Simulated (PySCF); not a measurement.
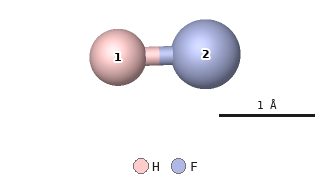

Fig. 1: The input geometry (ball-and-stick view, seen at a tilt; atoms are numbered from 1 in the order of the input). Bond lengths as drawn: F–H 0.93 Å.

## Run report: HF, geometry relaxation

- system: HF
- method: RKS PBE0-D4/def2-TZVP, density fitting (PySCF 2.14.0)

### The input
```python
import json, numpy as np
from pyscf import gto, scf, dft, mp, cc
EV, BOHR = 27.211386245988, 0.529177210903
mol = gto.M(atom="""
H 1.271280 1.376961 -0.894825
F 1.192312 1.345050 -1.819597
""", basis="def2-tzvp", charge=0, spin=0, max_memory=8670, verbose=0)
def mean_field(mol, dm=None):
    mf = dft.RKS(mol, xc="pbe0").density_fit()
    mf.conv_tol = 1e-9; mf.grids.level = 4
    mf.kernel(dm0=dm)
    if not mf.converged: mf = mf.newton().run(mf.mo_coeff, mf.mo_occ)
    assert mf.converged
    return mf
def d4(mol):
    from pyscf.dispersion.dftd4 import DFTD4Dispersion
    real = gto.M(atom=[(mol.atom_pure_symbol(i), mol.atom_coord(i)) for i in range(2)], unit='B', charge=mol.charge, spin=None, basis='def2-svp', verbose=0)
    r = DFTD4Dispersion(real, xc="pbe0", atm=True).get_dispersion(grad=True); return r["energy"], r["gradient"]
def energy_and_gradient(mol, dm=None):
    mf = mean_field(mol, dm); e, g = d4(mol)
    return mf, (mf.e_tot + e) * EV, (mf.nuc_grad_method().kernel()[:2] + g) * EV / BOHR
out = {}
# rational-function steps on a BFGS-updated Hessian; the first Hessian (eV/A^2) comes from GFN2-xTB
H = np.load("h0.npy"); x = mol.atom_coords(unit="A").ravel(); dm = old = None; trust = 0.2; steps = []
for it in range(90):
    mol.set_geom_(x.reshape(-1, 3), unit="A"); mf, e, g = energy_and_gradient(mol, dm); g = g.ravel(); dm = mf.make_rdm1()
    print(f"relax step {it + 1}: E = {e:.6f} eV, largest force component {abs(g).max():.4f} eV/A", flush=True); steps.append([e, x.reshape(-1, 3).tolist(), (-g).reshape(-1, 3).tolist()])
    if abs(g).max() < 0.008: out['converged'] = True; break
    if old is not None:
        s, z = x - old[0], g - old[1]
        if s @ z > 1e-8: H = H + np.outer(z, z) / (s @ z) - np.outer(H @ s, H @ s) / (s @ H @ s)
        trust = max(0.03, trust / 2) if e > old[2] + 1e-4 else min(0.35, trust * 1.3)
    w, V = np.linalg.eigh(H); w = np.maximum(abs(w), 0.08); f = V.T @ g; M = np.diag(np.append(w, 0.0)); M[-1, :-1] = M[:-1, -1] = f
    dx = V @ (-f / (w - np.linalg.eigvalsh(M)[0])); big = np.linalg.norm(dx.reshape(-1, 3), axis=1).max(); dx *= min(1, trust / big)
    old = (x, g, e); x = x + dx
out.update(energy=e, forces=steps[-1][2], positions=steps[-1][1], steps=steps)
out['s2'] = mf.spin_square()[0]; out['nelec'] = mol.nelec
print(f"Total energy {out['energy']:.6f} eV, <S^2> {out['s2']:.4f}")
json.dump(out, open("out.json", "w"), default=float)
```

Machine: 4 threads of Intel Xeon @ 2.50GHz, 180 GiB of memory available, shared host.

Run as:
```bash
OMP_NUM_THREADS=4 python run.py
```

### What the program printed
```
relax step 1: E = -2731.801636 eV, largest force component 0.5070 eV/A
relax step 2: E = -2731.803818 eV, largest force component 0.0734 eV/A
relax step 3: E = -2731.803863 eV, largest force component 0.0023 eV/A
```

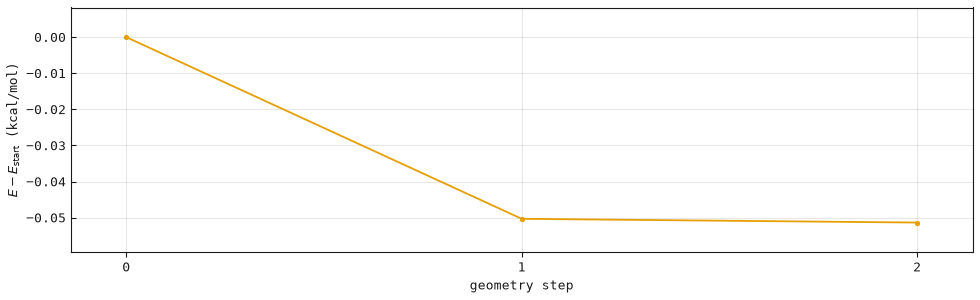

Fig. 2: Progress of the relaxation, step by step (the first geometry is step 0 here and step 1 in the log). The energy falls by 0.05 kcal/mol in 2 geometry steps. Largest force component: 0.51 eV/Å at the start, 0.0023 eV/Å at the end. The largest moves after the best rigid fit, 0.004 Å, are those of H1 and F2. By element the largest moves are F 0.004 Å, H 0.004 Å. Distances before and after: H1–F2 0.929 → 0.920 Å. (Atoms are counted from 1 in the order of the input.)

```
Total energy -2731.803863 eV, <S^2> 0.0000
```

### Trajectory as extended XYZ (Å, eV, eV/Å), 3 frames, from step=1 to step=3
```
2
Properties=species:S:1:pos:R:3:forces:R:3 step=1 energy=-2731.80164
H     1.2713    1.3770   -0.8948   -0.0433  -0.0175  -0.5070
F     1.1923    1.3451   -1.8196    0.0433   0.0175   0.5070
2
Properties=species:S:1:pos:R:3:forces:R:3 step=2 energy=-2731.80382
H     1.2708    1.3768   -0.8999    0.0063   0.0025   0.0734
F     1.1927    1.3452   -1.8149   -0.0063  -0.0025  -0.0734
2
Properties=species:S:1:pos:R:3:forces:R:3 step=3 energy=-2731.80386
H     1.2709    1.3768   -0.8993   -0.0002  -0.0001  -0.0023
F     1.1926    1.3452   -1.8155    0.0002   0.0001   0.0023
```

### Results in brief

| quantity | value |
| --- | --- |
| outcome | converged |
| total energy | −2731.8039 eV |
| largest force (length of the vector) at the end | 0.002 eV/Å |
| wall time | 7.2 s (CPU time 16 s) |
| peak memory | 0.31 GiB |
